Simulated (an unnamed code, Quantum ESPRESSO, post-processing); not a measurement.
# Ballistic transmission: Pt chain with one P atom in line, part 4 of 4

Aim: the zero-bias transmission with pwcond for this junction: Pt chain with one P atom in line.

Quantum ESPRESSO 7.5; plane-wave DFT, PBE, GBRV ultrasoft pseudopotentials; cross-check by the unnamed code with PAW datasets.

So far. Step 3 (The open system): The run is unpolarised; a magnetic state was not tried, may lie lower and would change T. Step 3 (The open system): At no point does T exceed the number of channels.

## Step 5: The same in the unnamed code

A second code with its own PAW datasets, on the same atoms.

Level of this step: plane-wave DFT, PBE, unnamed-code PAW (unnamed code).

Contents of input.yaml:

```yaml
crystal:
  lattice:
    - [7.5, 0.0, 0.0]
    - [0.0, 7.5, 0.0]
    - [0.0, 0.0, 35.6238]
  atoms:
    - { symbol: Pt, position: [0.5, 0.5, 0.0] }
    - { symbol: Pt, position: [0.5, 0.5, 0.0673706904] }
    - { symbol: Pt, position: [0.5, 0.5, 0.1347413808] }
    - { symbol: Pt, position: [0.5, 0.5, 0.2021120711] }
    - { symbol: Pt, position: [0.5, 0.5, 0.2694827615] }
    - { symbol: Pt, position: [0.5, 0.5, 0.3368534519] }
    - { symbol: Pt, position: [0.5, 0.5, 0.4042241423] }
    - { symbol: P, position: [0.5, 0.5, 0.4663146548] }
    - { symbol: Pt, position: [0.5, 0.5, 0.5284051673] }
    - { symbol: Pt, position: [0.5, 0.5, 0.5957758577] }
    - { symbol: Pt, position: [0.5, 0.5, 0.6631465481] }
    - { symbol: Pt, position: [0.5, 0.5, 0.7305172385] }
    - { symbol: Pt, position: [0.5, 0.5, 0.7978879289] }
    - { symbol: Pt, position: [0.5, 0.5, 0.8652586192] }
    - { symbol: Pt, position: [0.5, 0.5, 0.9326293096] }
kpoints:
  mp_grid: { grid: [1, 1, 4] }
hamiltonian:
  xc: pbe
scf:
  occupations: { method: fermi_dirac, width: 0.1 }
  convergence: { dr2_threshold: 1.0e-08 }
output:
  transmission:
    leads: [[0, 1]]
    e_range: [-2.0, 2.0]
    de: 0.05
    kmesh: [1, 1]
    reduced_basis: true
  write_potential: true
  write_density: true
  volumetric_format: npy
  elf: true
```

Started as:

```console
$ dft run input.yaml --threads 4 --pin off --max-ram 8192MiB --backend cpu --events-out ev --progress --plain --runs-dir out
```

Numbers of over 12 decimals in the logs are rounded to 6 here.

What it wrote:

```text
Engine: dft, aarch64-unknown-linux-gnu
Pseudopotentials: kind: paw
Pseudopotential: Pt, paw, valence charge 18, recommended cutoff 420 eV (normal), Pt.paw
Pseudopotential: P, paw, valence charge 5, recommended cutoff 420 eV (normal), P.paw
Functional definition: PBE
  parameter kappa = 0.804
  parameter beta = 0.066725
  exchange = pbe_x(kappa = kappa, mu = beta*pi^2/3)
  correlation = pbe_c(beta = beta)
Crystal: 15 atoms, lattice volume = 2003.839 Å³
Basis set: ecut = 420 eV, 39199 PW (Γ)
Bands: 155, of which v1, the nominal top of the filled ones, is band 129 counted from 1 (128 counted from 0)
Symmetry: 16 space group operations
Space group: P4/mmm (ITA 123), of the structure as read, at distance tolerance 1.3e-4 Å
k-points: 3 of 4
Non-local potential: Pt, projectors of the file, l = 0: 3, l = 1: 2, l = 2: 2, l = 3: 1
Non-local potential: P, projectors of the file, l = 0: 2, l = 1: 2, l = 2: 2
PAW form: soft (Blöchl's): semilocal exchange-correlation on the pseudo side does not see the compensation charge
PAW one-centre angular grid: Pt, 590 points (default); XC on 64 Gauss nodes
PAW one-centre angular grid: P, 110 points (default); XC on 64 Gauss nodes
Initial density: superposition of atomic densities (neutral atoms: chi_scale 0, normalization atom), corrected by the library's trained network
Initial wavefunctions: pseudopotential atomic-orbital guess
Functional: x = pbe(κ = 0.804, μ = 0.219515), c = pbe(β = 0.066725)
SCF iter   1: F=—  HF=-176042.069274 eV  |F-HF|=—  |Δ(HF+E_count)|=         —  Δρ=7.53e-3  dr2=6.60e0  ethr=1.77e-3  ⟨swp⟩=8.7  Hψ=1953  notcnv=0  defer=1
preconditioner: auto → LDOS  [metal: Δε(μ)=0.022 eV  Ē_g=4.831 eV  σ=0.100 eV  W_gap=0.06  n_scr=248 (ndim 8)  ℏωp=10.0 eV  f_vac=0.699  D(μ)=23.09/eV (n_scr^D=104)  β→1.0]
SCF iter   2: F=—  HF=-176041.907390 eV  |F-HF|=—  |Δ(HF+E_count)|=   1.62e-1  Δρ=3.57e-3  dr2=5.60e-1  ethr=1.77e-3  ⟨swp⟩=2.7  Hψ=585  notcnv=0  defer=15
SCF iter   3: F=—  HF=-176041.913643 eV  |F-HF|=—  |Δ(HF+E_count)|=   6.25e-3  Δρ=1.26e-3  dr2=1.13e-1  ethr=2.18e-4  ⟨swp⟩=2.3  Hψ=725  notcnv=0  defer=15
SCF iter   4: F=—  HF=-176041.906844 eV  |F-HF|=—  |Δ(HF+E_count)|=   6.80e-3  Δρ=2.93e-4  dr2=6.26e-3  ethr=4.41e-5  ⟨swp⟩=1.7  Hψ=486  notcnv=0  defer=15
SCF iter   5: F=—  HF=-176041.906799 eV  |F-HF|=—  |Δ(HF+E_count)|=   4.49e-5  Δρ=1.26e-4  dr2=8.40e-4  ethr=2.44e-6  ⟨swp⟩=2.0  Hψ=665  notcnv=0  defer=15
SCF iter   6: F=—  HF=-176041.906770 eV  |F-HF|=—  |Δ(HF+E_count)|=   2.90e-5  Δρ=4.19e-5  dr2=1.14e-4  ethr=3.27e-7  ⟨swp⟩=2.7  Hψ=656  notcnv=0  defer=15
SCF iter   7: F=—  HF=-176041.906809 eV  |F-HF|=—  |Δ(HF+E_count)|=   3.89e-5  Δρ=2.04e-5  dr2=2.58e-5  ethr=4.44e-8  ⟨swp⟩=1.7  Hψ=454  notcnv=0  defer=15
SCF iter   8: F=—  HF=-176041.906807 eV  |F-HF|=—  |Δ(HF+E_count)|=   1.57e-6  Δρ=7.57e-6  dr2=2.63e-6  ethr=1.00e-8  ⟨swp⟩=2.0  Hψ=641  notcnv=0  defer=15
SCF iter   9: F=—  HF=-176041.904896 eV  |F-HF|=—  |Δ(HF+E_count)|=   1.91e-3  Δρ=3.39e-6  dr2=5.52e-7  ethr=1.02e-9  ⟨swp⟩=2.0  Hψ=622  notcnv=0  defer=15
SCF iter  10: F=—  HF=-176041.904896 eV  |F-HF|=—  |Δ(HF+E_count)|=   1.03e-7  Δρ=1.28e-6  dr2=5.88e-8  ethr=2.15e-10  ⟨swp⟩=2.0  Hψ=605  notcnv=0  defer=15
SCF iter  11: F=-176041.904896 eV  HF=-176041.904896 eV  |F-HF|=6.14e-9  |Δ(HF+E_count)|=   1.53e-8  Δρ=3.81e-7  dr2=5.66e-9  ethr=3.89e-12  ⟨swp⟩=12.0  Hψ=1532  notcnv=0
SCF 1 converged in 11 iterations: F = -176041.904896 eV  dr2 = 5.66e-9
  greatest PAW one-centre occupation: 1.000 electrons in one spin orbital (limit 2), on the Pt atom at site 11 (counted from 0), in its partial waves of l = 0
transmission: 44 of 264 steps passed
transmission: 88 of 264 steps passed
[...]
transmission: 264 of 264 steps passed
WARN: The output density's exchange-correlation potential varies sharply where the density is thin. Do not read a vacuum level from v_tot or v_xc, or from such a field of the output density. On a cell that repeats whose density bears no net charge and no dipole along the vacuum's axis use v_es (v_loc + v_h of the components); under efield.dipole_correction with no amplitude use v_es + v_field, which holds any externa [...]
SCF converged after 11 iterations
Free energy (F): -176041.904896 eV
Harris-Foulkes:  -176041.904896 eV  (|F-HF|=6.14e-9)
Internal energy: -176041.054161 eV  (E = F + TS)
E sigma→0 (E₀):  -176041.479529 eV
Entropy (-TS):   -0.850735 eV (-56.716 meV/atom)
Fermi energy:    -2.967161 eV
--- Per-component energies (eV) ---
  E_band       = -8092.563058
  E_kinetic    = 8971.377036
  E_local      = -75753.796886  (includes V_loc(G=0)·N_el)
  E_nonlocal   = 2859.643589
  E_hartree    = 32073.631814
  E_xc         = -3681.270069
  E_vxc        = -4234.933116  (∫ρ·V_xc dr)
  E_paw        = -132942.129677  (= ΣΔE_a)
  E_vpaw       = -4082.122797  (= ΣTr[D̂ρ^β])
  E_aug_tail   = 0.002703  (compensation charges beyond the density's cutoff)
  E_ewald      = -7568.512671
  E_smearing   = -0.850735  (= −TS)
  E_closure    = 0.000000  (closes the sum)
  Σ components = -176041.904896   (vs F -176041.904896, Δ=0.00e0)
--- Band table (eV) ---
  k-point 0: bands = [... 125 lower, -3.2504, -3.0311, -2.9209, -2.9209, -2.8118, -2.7663, -2.7663, -2.7493, ... 22 higher]
  k-point 1: bands = [... 125 lower, -3.1968, -3.0628, -3.0628, -3.0457, -2.8827, -2.7990, -2.6957, -2.6453, ... 22 higher]
  k-point 2: bands = [... 125 lower, -3.2097, -3.2097, -3.1241, -3.0836, -2.9721, -2.7975, -2.6992, -2.5501, ... 22 higher]
--- Transmission ---
  basis      : 497 plane waves across, 44 finite elements along
  points     : 1, standing for a mesh of 1 x 1
  energies   : 81 from -2.000000 to 2.000000 eV about the Fermi level, 0.050000 eV apart; the leads are filled to 0.000000 eV, and channels, transmission and decay are at 0.000000 eV
  crystal 0  : Pt1, at the sites [0, 1], period 2.4000 Å, over 33.60 Å; its Hamiltonian steps by up to 17.8 meV
    offset         : up to 0.0000 Å between an atom of the period and one for which it stands
    channels       : 4.000000e0 a spin
    conductance    : none, the energies end too early or step too widely for 300 K: set another output.transmission.e_range or a lower de, or, where they end at an eighth of basis.ecutwfc, a higher one
  junction   : crystal 0 to crystal 0, -0.50 to 32.72 Å
    transmission   : 2.303304e0 a spin
    error estimate : 4.090658e-4 a spin from the reduction of the transverse basis, at the most 1.735249e-3 at -0.450000 eV
    conductance    : none, the energies end too early or step too widely for 300 K: set another output.transmission.e_range or a lower de, or, where they end at an eighth of basis.ecutwfc, a higher one
```

Elapsed: 49 s, on 4 threads of Arm Neoverse V2, shared host; peak memory 4 GiB.

Read from the output:

```
free energy                                  : -176041.9049 eV
energy at zero smearing                      : -176041.4795 eV
smearing term TS                             : 0.8507 eV
Fermi energy                                 : -2.967 eV
symmetry operations                          : 16
transmission at the Fermi level, one spin    : 2.303
step of the lead's Hamiltonian over a period : 17.8 meV
```

Per spin. Table of transmission by energy, zero at the Fermi level:

```csv
energy (eV),transmission
-2.0000,2.20
-1.7500,2.20
-1.5000,2.22
-1.2500,2.24
-1.0000,2.28
-0.7500,2.22
-0.5000,2.23
-0.4500,2.31
-0.2500,2.29
0.0000,2.30
0.2500,2.21
0.5000,1.56
0.7500,0.817
1.0000,0.607
1.2500,0.589
1.5000,0.577
1.7500,0.568
2.0000,0.559
```

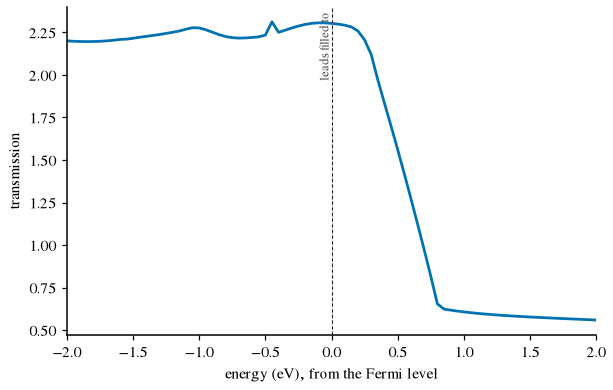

Transmission against energy.

Per spin. Table of open channels by energy, zero at the Fermi level:

```csv
energy (eV),open channels
-2.000,3
-1.800,3
-1.600,3
-1.400,6
-1.200,6
-1.000,6
-0.800,6
-0.600,6
-0.400,6
-0.200,4
0.000,4
0.200,4
0.400,3
0.600,3
0.800,3
1.000,1
1.200,1
1.400,1
1.600,1
1.800,1
2.000,1
```

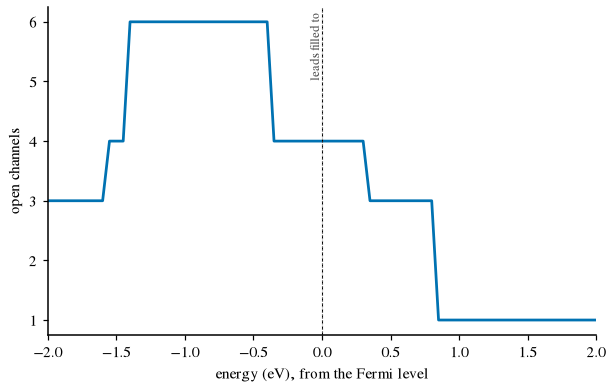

Open channels, plotted against energy.

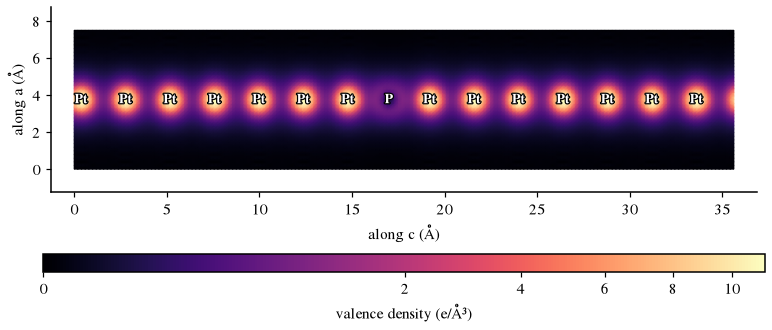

Valence density in the ca plane at fractional y = 0.500, with atoms of Pt and P within 0.2 Å of it. It is the smooth field of the valence electrons, not physical close to the nuclei. The colour scale is stretched toward low values.

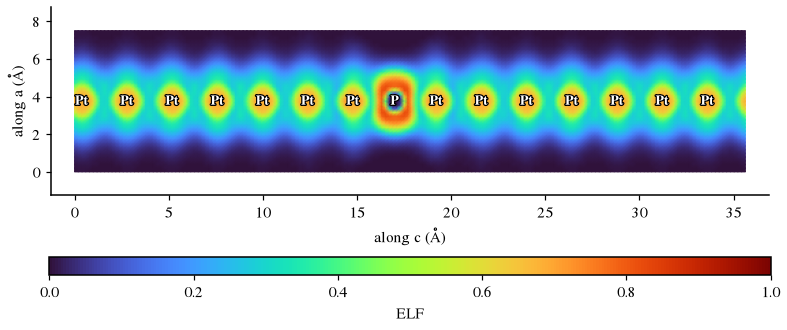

ELF in the ca plane at fractional y = 0.500, with atoms of Pt and P within 0.2 Å of it. It is the smooth field of the valence electrons, not physical close to the nuclei.

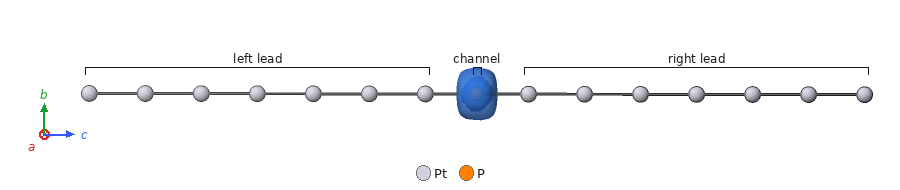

Surface of ELF = 0.74.

The unnamed code finds T = 2.30 against pwcond's 2.33.

## Step 6: All levels side by side

All levels:

```csv
step,T at the Fermi level (per spin),conductance (G0),r.m.s. T(E) from the first,CPU time of the step (s),peak memory (GiB)
unnamed code,2.303,-,0,178,3.973
pwcond,2.326,2.326,0.02672,-,-
"pwcond, changed setting",2.311,2.311,0.0358,-,-
```

Per spin. Table of transmission by energy, zero at the Fermi level:

```csv
energy (eV),unnamed code,pwcond,"pwcond, changed setting"
-2.00,2.20,2.29,2.27
-1.70,2.20,2.19,2.18
-1.40,2.23,2.21,2.19
-1.10,2.27,2.27,2.24
-0.80,2.23,2.24,2.23
-0.50,2.23,2.17,2.16
-0.20,2.30,2.28,2.26
-0.10,2.31,2.31,2.29
0.00,2.30,2.33,2.31
0.20,2.26,2.28,2.30
0.50,1.56,1.51,1.58
0.80,0.654,0.627,0.738
1.10,0.599,0.598,0.598
1.40,0.582,0.583,0.583
1.70,0.570,0.572,0.572
2.00,0.559,0.561,0.561
```

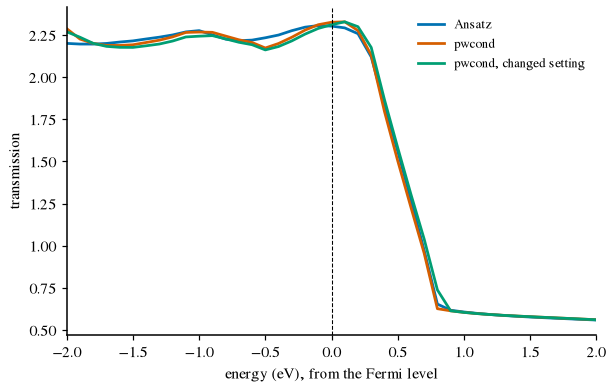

Transmission against energy.

## Step 7: A check by hand

G = 2.33 × 77.48 µS = 180 µS a cell, a resistance of 5.55 kΩ.

## Step 8: Summary of results

- conductance from T at the Fermi level, a cell (G₀ = 2e²/h): 2.33 G₀
- lead channels per spin: 4.00
- the same conductance by the unnamed code: 2.30 G₀

**Reading.** The junction conducts 2.33 G₀ a cell at the Fermi level (PBE, GBRV ultrasoft). At the Fermi level the junction passes 58 % of what the leads offer. At the Fermi level pwcond and the unnamed code differ by 0.99 %, a close match. Over -2 to 2 eV, T lies between 0.56 and 2.3 per spin. The geometry is as built, not relaxed, and the leads are short. The chain ran without spin polarisation; chains of d metals can be magnetic. Spin-orbit coupling is left out; depending on the atoms that carry the levels of interest, it can split and shift them by tenths of an eV to an eV or more.

[Logs are printed without paths, hosts, clocks, repeated set-up lines and the standing remarks that a program may print on its own settings, such as how far it seeks lower states.]

[Hosts, paths, dates, database ids (printed as entryN), source tags and the programs' standing remarks are cut or masked in the printed files.]

[Maps of the electrostatic potential energy from the unnamed code leave out the sawtooth potential of an applied field or a dipole correction, so their vacuum need not be flat; planar profiles and work functions include it.]
